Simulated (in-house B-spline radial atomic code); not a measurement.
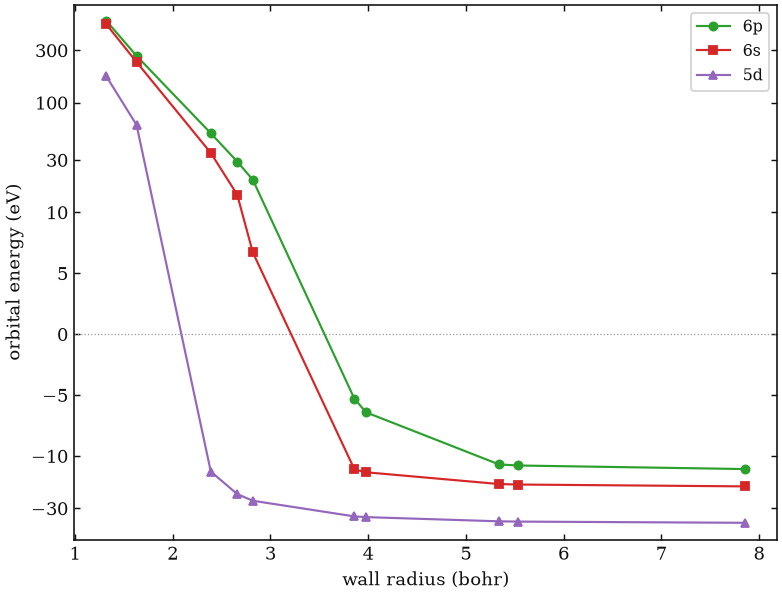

Pb⁺ (Z = 82, 81 electrons) in the configuration [Xe] 4f14 5d10 6s2 6p1. It is put inside a hard spherical wall of varying radius. Method: non-relativistic Hartree-Fock, average of configuration, point nucleus, hard spherical wall, basis-set limit; computed with an in-house B-spline radial code. The runs are spin-unpolarised. The plot shows the outer orbital energies, on a scale that is linear within ±10 eV and logarithmic beyond.

How do the levels move, and do any cross?

The levels rise as the wall closes in: 6p goes from −13.2 eV at 7.86 bohr to 558.8 eV at 1.32 bohr and passes zero between 3.86 and 2.82 bohr. No two of the levels drawn cross. The fastest to rise is 6p (by 572.0 eV), the slowest 5d (by 215.0 eV): the wall presses hardest on the most extended orbitals.

Run times: 10 timed runs behind this needed 0.06 to 0.07 s of wall time each (median 0.06 s), on one thread (processor not recorded).
